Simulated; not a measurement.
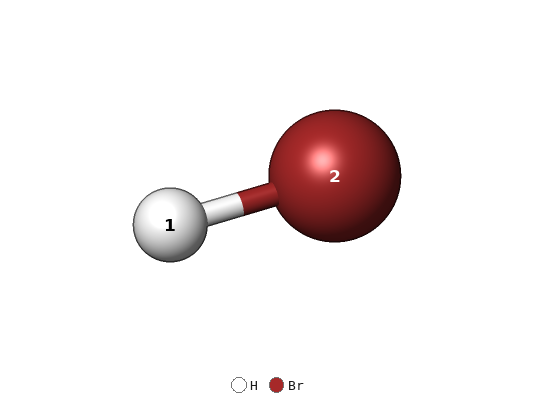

The atoms are numbered. The computed structure is the end point of a PBE0-D4/def2-TZVP optimisation.

List the bonds and their lengths.

```tsv
bond	length (Å)
H1–Br2	1.421
```

The PBE0-D4/def2-TZVP relaxation behind this (2 atoms in its input) took 0.95 s of wall time on 4 threads of Arm Neoverse V1. The host was shared, so the time is rough. The program was a development build.
